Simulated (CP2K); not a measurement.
# PM3 run of C2H4FNS (SMILES NC(=S)CF)

What is the vertical ionisation energy of C2H4FNS at PM3? 

The calculation is run with CP2K 2026.2.

2 further runs of the same task are left out: 1 that didn't finish, 1 set aside as unsound or not needed.

## Step 1: Starting point

The species is C2H4FNS (9 atoms), meant as a singlet with charge 0. As SMILES, `NC(=S)CF`. The shape is that of a GFN2-xTB optimisation. This is one conformer, not always the lowest.

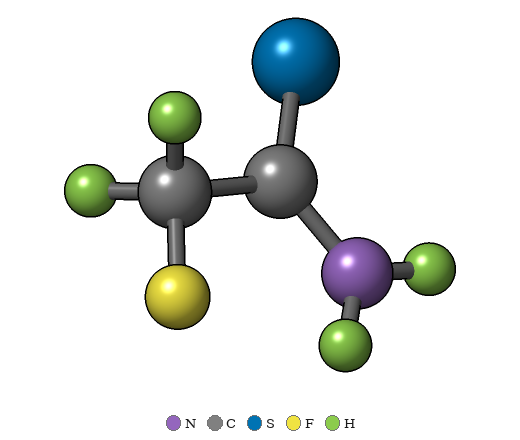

The structure, seen from a chosen angle (nitrogen purple, carbon grey, sulfur blue, fluorine yellow, hydrogen green).

## Step 2: The energy at PM3

Contents of run.inp:

```
&global
  project run
  run_type ENERGY
  print_level MEDIUM
&end
&force_eval
  method QUICKSTEP
  &dft
    &qs
      method PM3
      eps_default 1.0E-10
      &se
        &coulomb
          cutoff [angstrom] 50
          rc_range [angstrom] 0
        &end
        &exchange
          cutoff [angstrom] 50
          rc_range [angstrom] 0
        &end
      &end
    &end
    &poisson
      periodic NONE
      poisson_solver ANALYTIC
    &end
    &scf
      scf_guess ATOMIC
      eps_scf 1.0E-07
      max_scf 80
      &diagonalization
        algorithm STANDARD
      &end
      &mixing
        method DIRECT_P_MIXING
        alpha 0.4
      &end
    &end
    &print
      &moments
        periodic F
        reference COM
        max_moment 1
      &end
      &mo ON
        energies T
        occupation_numbers T
        ndigits 6
        &each
          qs_scf 0
        &end
        add_last NUMERIC
      &end
      &hirshfeld OFF
      &end
    &end
  &end
  &subsys
    &cell
      abc 19.9 17.7 19.6
      periodic NONE
    &end
    &coord
      N     -1.309810    -0.252600     0.209790
      C     -0.105330     0.220150     0.540240
      S      0.209140     0.954180     1.967760
      C      0.995490     0.044670    -0.470450
      F      0.546840    -0.565170    -1.614680
      H     -1.469940    -0.691450    -0.683480
      H     -2.070420    -0.149000     0.860770
      H      1.794890    -0.578680    -0.055910
      H      1.409150     1.017910    -0.754040
    &end
    &topology
      &center_coordinates
      &end
    &end
  &end
&end
```

Launch:

```sh
$ OMP_NUM_THREADS=1 cp2k.psmp run.inp > run.out
```

What it wrote (excerpt; [...] marks lines left out):

```text
CP2K| version string:                                       CP2K version 2026.2
[...]
 GLOBAL| Method name                                                        CP2K
[...]
 GLOBAL| Run type                                                         ENERGY
[...]
                             - Atoms:                                          9
[...]
                             - Spherical basis functions:                     24
[...]
 Number of electrons:                                                         30
[...]
     1 P_Mix/Diag. 0.40E+00    0.0     0.70565104       -33.7094358738 -3.37E+01
[...]
    20 DIIS/Diag.  0.55E-07    0.0     0.00000009       -39.9303882764 -4.26E-14
  *** SCF run converged in    20 steps ***
  Core-core repulsion energy [eV]:                           2153.60575019078942
  Core Hamiltonian energy [eV]:                             -1760.31620329140333
  Two-electron integral energy [eV]:                        -2959.70133966024605
  Electronic energy [eV]:                                   -3240.16687312152635
  Total energy [eV]:                                        -1086.56112293073716
  Atomic reference energy [eV]:                              1085.79487744132462
  Heat of formation [kcal/mol]:                               -17.67004215956608
[...]
 SE_DIPOLE| Moment [Debye]          2.03615311       1.95697995       3.07605517
 SE_DIPOLE| Derivative [a.u.]       0.00000000       0.00000000       0.00000000
 ENERGY| Total FORCE_EVAL ( QS ) energy [hartree]            -39.930388276410341
[...]
```

It took 0.93 s on 1 thread of Intel Xeon 6975P-C (Granite Rapids), shared host; peak memory 0.18 GiB.

## Step 3: The doublet cation

Contents of calc.inp:

```
&FORCE_EVAL
  METHOD QS
  &DFT
    CHARGE 1
    MULTIPLICITY 2
    LSD T
    &QS
      METHOD PM3
      EPS_DEFAULT 1.0E-10
      &SE
        &COULOMB
          CUTOFF [angstrom] 50
          RC_RANGE [angstrom] 0
        &END
        &EXCHANGE
          CUTOFF [angstrom] 50
          RC_RANGE [angstrom] 0
        &END
      &END
    &END
    &POISSON
      PERIODIC NONE
      POISSON_SOLVER ANALYTIC
    &END
    &SCF
      SCF_GUESS ATOMIC
      EPS_SCF 1.0E-07
      MAX_SCF 150
      &DIAGONALIZATION
        ALGORITHM STANDARD
      &END
      &MIXING
        METHOD DIRECT_P_MIXING
        ALPHA 0.4
      &END
    &END
    &PRINT
      &MOMENTS
        PERIODIC F
        REFERENCE COM
        MAX_MOMENT 1
      &END
      &MO ON
        ENERGIES T
        OCCUPATION_NUMBERS T
        NDIGITS 6
        &EACH
          QS_SCF 0
        &END
        ADD_LAST NUMERIC
      &END
      &HIRSHFELD OFF
      &END
    &END
  &END
  &SUBSYS
    &CELL
      ABC [angstrom] 19.9 17.7 19.6
      PERIODIC NONE
    &END
    &COORD
      N     -1.309810    -0.252600     0.209790
      C     -0.105330     0.220150     0.540240
      S      0.209140     0.954180     1.967760
      C      0.995490     0.044670    -0.470450
      F      0.546840    -0.565170    -1.614680
      H     -1.469940    -0.691450    -0.683480
      H     -2.070420    -0.149000     0.860770
      H      1.794890    -0.578680    -0.055910
      H      1.409150     1.017910    -0.754040
    &END
    &TOPOLOGY
      &CENTER_COORDINATES
      &END
    &END
  &END
&END

&GLOBAL
  PROJECT calc
  RUN_TYPE ENERGY
  PRINT_LEVEL MEDIUM
&END
```

Launch:

```sh
$ OMP_NUM_THREADS=1 cp2k.psmp -i calc.inp > calc.out 2>&1
```

What it wrote (excerpt; [...] marks lines left out):

```text
CP2K| version string:                                       CP2K version 2026.2
[...]
 GLOBAL| Method name                                                        CP2K
[...]
 GLOBAL| Run type                                                         ENERGY
[...]
                             - Atoms:                                          9
[...]
                             - Spherical basis functions:                     24
[...]
 Number of electrons:                                                         15
[...]
     1 P_Mix/Diag. 0.40E+00    0.0     0.44289093       -33.2320634117 -3.32E+01
[...]
    55 DIIS/Diag.  0.71E-07    0.0     0.00000008       -39.6066197206 -1.28E-13
  *** SCF run converged in    55 steps ***
  Core-core repulsion energy [eV]:                           2153.60575019078942
  Core Hamiltonian energy [eV]:                             -1714.84727449469869
  Two-electron integral energy [eV]:                        -3033.01881634674737
  Electronic energy [eV]:                                   -3231.35668266807215
  Total energy [eV]:                                        -1077.75093247728319
  Atomic reference energy [eV]:                              1085.79487744132462
  Heat of formation [kcal/mol]:                               185.49779229740003
[...]
 SE_DIPOLE| Moment [Debye]          4.15260430       1.00152076      -0.33781512
 SE_DIPOLE| Derivative [a.u.]       0.00000000       0.00000000       0.00000000
 ENERGY| Total FORCE_EVAL ( QS ) energy [hartree]            -39.606619720577363
[...]
```

Wall time 1 s (1 thread of Intel Xeon 6975P-C (Granite Rapids), shared host); peak memory 0.18 GiB.

## Step 4: Outcome

At PM3:

| quantity | value |
| --- | --- |
| singlet C2H4FNS: total energy | -39.93039 Eh |
| singlet C2H4FNS: dipole moment | 4.18 D |
| singlet C2H4FNS: HOMO energy | -8.94 eV |
| singlet C2H4FNS: heat of formation | -17.7 kcal/mol |
| doublet cation: total energy | -39.60662 Eh |
| doublet cation: HOMO energy (highest over α and β) | -14.55 eV |
| doublet cation: heat of formation | 185.5 kcal/mol |
| vertical ionisation energy (to the doublet cation) | 8.810 eV |

What this shows: The vertical ionisation energy comes to 8.81 eV (203 kcal/mol).
